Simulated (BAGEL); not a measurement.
# PNH4 (SMILES N=[PH3]): HF/aug-cc-pVDZ (density fitting with qzvpp-jkfit)

What is the vertical ionisation energy of PNH4 at HF/aug-cc-pVDZ (density fitting with qzvpp-jkfit)? 

Program for the calculation: BAGEL 1.2.2.

**1. Starting point**

PNH4: 6 atoms, total charge 0, spin state singlet. As SMILES, `N=[PH3]`. The shape is that of a GFN2-xTB optimisation.

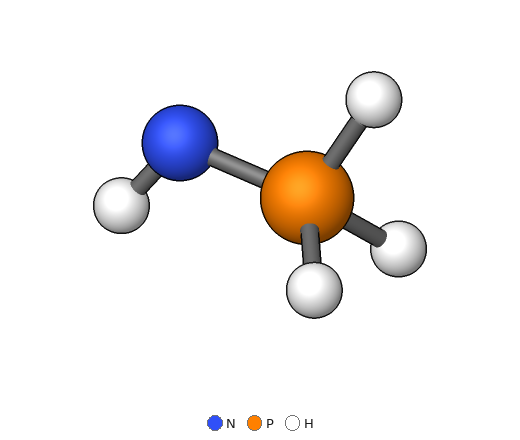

The structure, seen from a chosen angle (nitrogen blue, phosphorus orange, hydrogen white).

**2. A single-point energy at HF/aug-cc-pVDZ (density fitting with qzvpp-jkfit)**

hf.json reads:

```json
{ "bagel": [

{
  "title": "molecule",
  "basis": "aug-cc-pvdz.json",
  "df_basis": "qzvpp-jkfit",
  "angstrom": true,
  "geometry": [
    { "atom": "N", "xyz": [       0.614450,      -0.712610,       0.868100 ] },
    { "atom": "P", "xyz": [      -0.156770,       0.225050,      -0.081540 ] },
    { "atom": "H", "xyz": [       1.035260,      -1.519270,       0.433750 ] },
    { "atom": "H", "xyz": [      -1.299680,      -0.179570,      -0.781270 ] },
    { "atom": "H", "xyz": [       0.465280,       0.930830,      -1.118320 ] },
    { "atom": "H", "xyz": [      -0.658550,       1.255570,       0.679280 ] }
  ]
},

{ "title": "hf" },

{ "title": "print", "file": "orbitals.molden", "orbitals": true }

]}
```

The basis set aug-cc-pVDZ is read from a file made from the Basis Set Exchange's data (not shown).

On the command line:

```
$ BAGEL_NUM_THREADS=1 BAGEL hf.json > hf.out
```

Standard output:

```text
* using 1 threads per process

  ===============================================================
  ===============================================================

  *** Geometry ***

  { "atom" : "N", "xyz" : [      1.161142,     -1.346638,      1.640471 ] },
  { "atom" : "P", "xyz" : [     -0.296252,      0.425283,     -0.154088 ] },
  { "atom" : "H", "xyz" : [      1.956358,     -2.871004,      0.819669 ] },
  { "atom" : "H", "xyz" : [     -2.456039,     -0.339338,     -1.476386 ] },
  { "atom" : "H", "xyz" : [      0.879252,      1.759014,     -2.113319 ] },
  { "atom" : "H", "xyz" : [     -1.244479,      2.372683,      1.283653 ] },

  Number of auxiliary basis functions:      277

  Since a DF basis is specified, we compute 2- and 3-index integrals:
    o Being stored without compression. Storage requirement is 0.016 GB

  Number of basis functions:       86
  Number of electrons      :       26

    * METHOD: MOLECULE                             0.07

  *** RHF ***

  === Nuclear Repulsion ===
    66.1910095318

      * DIIS with orbital gradients will be used.

  === RHF iteration (aug-cc-pvdz.json) ===
      0       -397.08969472          0.02877893           0.02
      1       -397.20801731          0.02854481           0.02
      2       -397.45968191          0.00271305           0.02
      3       -397.46278847          0.00046681           0.02
      4       -397.46289623          0.00011706           0.02
      5       -397.46290531          0.00003489           0.02
      6       -397.46290658          0.00001352           0.02
      7       -397.46290677          0.00000535           0.02
      8       -397.46290679          0.00000157           0.02
      9       -397.46290679          0.00000047           0.02
     10       -397.46290679          0.00000013           0.02
     11       -397.46290679          0.00000004           0.02
     12       -397.46290679          0.00000001           0.02
     13       -397.46290679          0.00000001           0.02
    * SCF iteration converged.

    * Permanent dipole moment:
           (    0.523760,    -0.482844,     1.139210) a.u.

    * METHOD: HF                                   0.33

    * METHOD: PRINT                                0.01

  ===============================================================
```

Wall time 0.56 s (1 thread of Arm Neoverse V2, shared host).

**3. The doublet cation**

hf.json reads:

```json
{ "bagel": [

{
  "title": "molecule",
  "basis": "aug-cc-pvdz.json",
  "df_basis": "qzvpp-jkfit",
  "angstrom": "true",
  "geometry": [
    { "atom": "N", "xyz": [    0.614450,   -0.712610,    0.868100 ] },
    { "atom": "P", "xyz": [   -0.156770,    0.225050,   -0.081540 ] },
    { "atom": "H", "xyz": [    1.035260,   -1.519270,    0.433750 ] },
    { "atom": "H", "xyz": [   -1.299680,   -0.179570,   -0.781270 ] },
    { "atom": "H", "xyz": [    0.465280,    0.930830,   -1.118320 ] },
    { "atom": "H", "xyz": [   -0.658550,    1.255570,    0.679280 ] }
  ]
},
{ "title": "uhf", "charge": 1, "nopen": 1 },
{ "title": "print", "file": "orbitals.molden", "orbitals": "true" }

]}
```

The basis set aug-cc-pVDZ is read from a file made from the Basis Set Exchange's data (not shown).

On the command line:

```
$ BAGEL_NUM_THREADS=1 BAGEL hf.json > hf.out
```

Standard output:

```text
* using 1 threads per process

  ===============================================================
  ===============================================================

  *** Geometry ***

  { "atom" : "N", "xyz" : [      1.161142,     -1.346638,      1.640471 ] },
  { "atom" : "P", "xyz" : [     -0.296252,      0.425283,     -0.154088 ] },
  { "atom" : "H", "xyz" : [      1.956358,     -2.871004,      0.819669 ] },
  { "atom" : "H", "xyz" : [     -2.456039,     -0.339338,     -1.476386 ] },
  { "atom" : "H", "xyz" : [      0.879252,      1.759014,     -2.113319 ] },
  { "atom" : "H", "xyz" : [     -1.244479,      2.372683,      1.283653 ] },

  Number of auxiliary basis functions:      277

  Since a DF basis is specified, we compute 2- and 3-index integrals:
    o Being stored without compression. Storage requirement is 0.016 GB

  Number of basis functions:       86
  Number of electrons      :       26

    * METHOD: MOLECULE                             0.07

  *** Open-shell HF ***

  === Nuclear Repulsion ===
    66.1910095318

      * DIIS with orbital gradients will be used.

  === UHF iteration (aug-cc-pvdz.json) ===
      0       -396.76990385          0.05703971           0.04
      1       -396.94390195          0.04926768           0.04
      2       -397.07709449          0.02806533           0.04
      3       -397.17175283          0.00498303           0.04
      4       -397.17910681          0.00168787           0.04
      5       -397.18015392          0.00042670           0.04
      6       -397.18030988          0.00008443           0.04
      7       -397.18035174          0.00003852           0.04
      8       -397.18036964          0.00001897           0.04
      9       -397.18037697          0.00000662           0.04
     10       -397.18037787          0.00000124           0.04
     11       -397.18037789          0.00000062           0.04
     12       -397.18037789          0.00000049           0.04
     13       -397.18037789          0.00000043           0.04
     14       -397.18037789          0.00000032           0.04
     15       -397.18037789          0.00000018           0.04
     16       -397.18037789          0.00000012           0.04
     17       -397.18037789          0.00000005           0.04
     18       -397.18037789          0.00000001           0.04
     19       -397.18037789          0.00000001           0.04
    * SCF iteration converged.

    * S^2 (UHF) is 0.7608

    * Permanent dipole moment:
           (    0.148260,     0.023519,     0.842502) a.u.

    * METHOD: UHF                                  0.87

    * METHOD: PRINT                                0.01

  ===============================================================
```

Wall time 1.1 s (1 thread of Arm Neoverse V2, shared host).

**4. Summary of results**

Level: HF/aug-cc-pVDZ (density fitting with qzvpp-jkfit).

| quantity | value |
| --- | --- |
| singlet PNH4: total energy | -397.46291 Eh |
| singlet PNH4: dipole moment | 3.42 D |
| singlet PNH4: HOMO energy | -9.90 eV |
| singlet PNH4: LUMO energy | 0.81 eV |
| singlet PNH4: HOMO–LUMO gap | 10.71 eV |
| doublet cation: total energy | -397.18038 Eh |
| doublet cation: ⟨S²⟩ | 0.761 |
| vertical ionisation energy (to the doublet cation) | 7.688 eV |

**Reading.** The vertical ionisation energy comes to 7.69 eV (177 kcal/mol). −ε(HOMO) before ionisation, 9.90 eV, is 2.21 eV above this ionisation energy.
